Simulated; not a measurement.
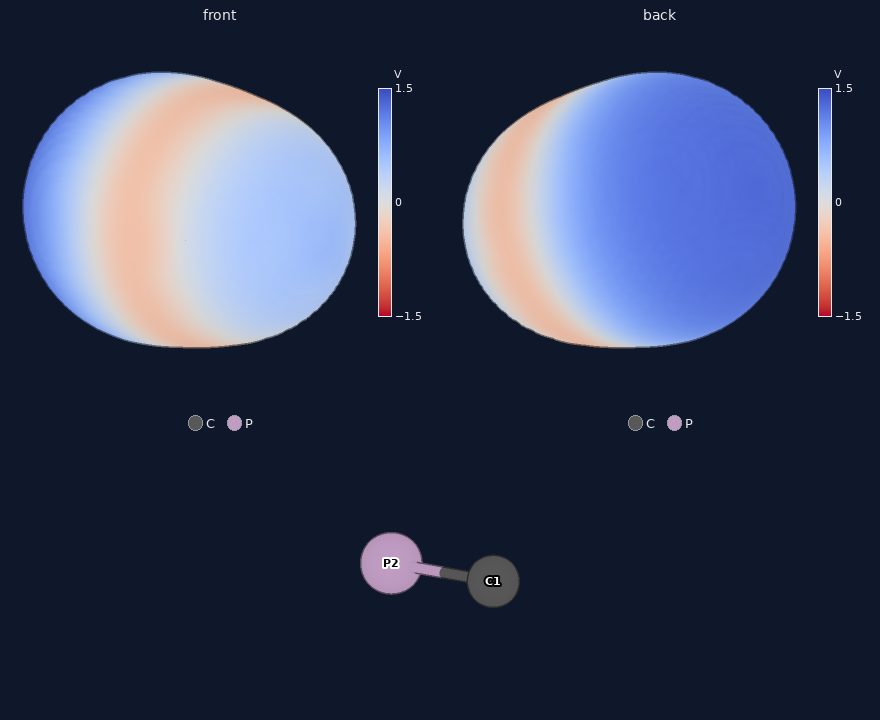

Figure. PC (SMILES [C]#P) (doublet). The molecular electrostatic potential painted on the density surface at 0.004 e/bohr³, seen from the front and from behind; red is negative and blue positive. The bare structure is drawn below in the same view.

Geometry: PBE0-D3(BJ)/def2-SVP; ⟨S²⟩ = 0.81, above the pure value of 0.75.

The calculation used an electronic-structure code, isolated molecule in a Gaussian basis; Kohn-Sham density functional theory, functional PBE0.

```json
{"atom": "C", "x (Å)": "0.0000", "y (Å)": "0.0000", "z (Å)": "-0.7795"}
{"atom": "P", "x (Å)": "0.0000", "y (Å)": "0.0000", "z (Å)": "0.7795"}
```

Question: Which sites attract a positive test charge, and which a negative one?

Answer: A positive charge is drawn to the negative regions and a negative charge to the positive ones. The most negative region (about −0.4 V) lies over C1, the most positive (about +1.3 V) over P2.

The run behind this (2 atoms in its input) needed 3.9 s of wall time on one thread of Arm Neoverse N1. The command was `dft run input.yaml --threads 1 --pin off --max-ram 2610MiB --events-out events.jsonl --progress --plain --runs-dir runs`. The host was shared, and the program was a development build.
